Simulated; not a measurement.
# States layer by layer in 1T-ZrS₂ monolayer

The density of states of 1T-ZrS₂ monolayer, projected onto the atoms of each layer (LDA, 48 × 48 k-points in the plane). Symbols along the top name the layers, the dashed line is the valence edge. The brightest or darkest 1 % of values share one colour.

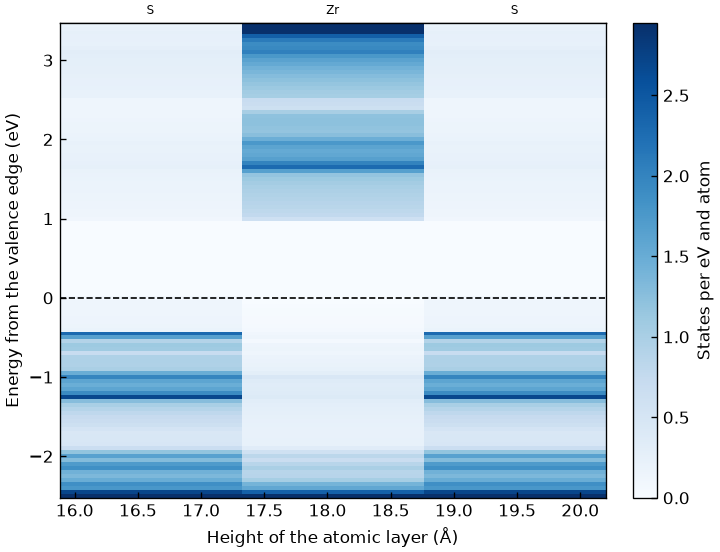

On this mesh of k-points the gap is 0.96 eV, and no layer has states in it. In the top 1 eV of the valence band the S layers at 16.6 and 19.5 Å have the most states per atom (0.69 per eV), in the lowest 1 eV of the conduction band the Zr layer at 18.0 Å (1.20).

Values given without a source come from calculations.

Measured cost: 98 s on 4 threads of Arm Neoverse N1, shared host (SCF, bands and DOS, LDA, ZrS2, 3 atoms, k-mesh 48×48×1, cutoff 420 eV).
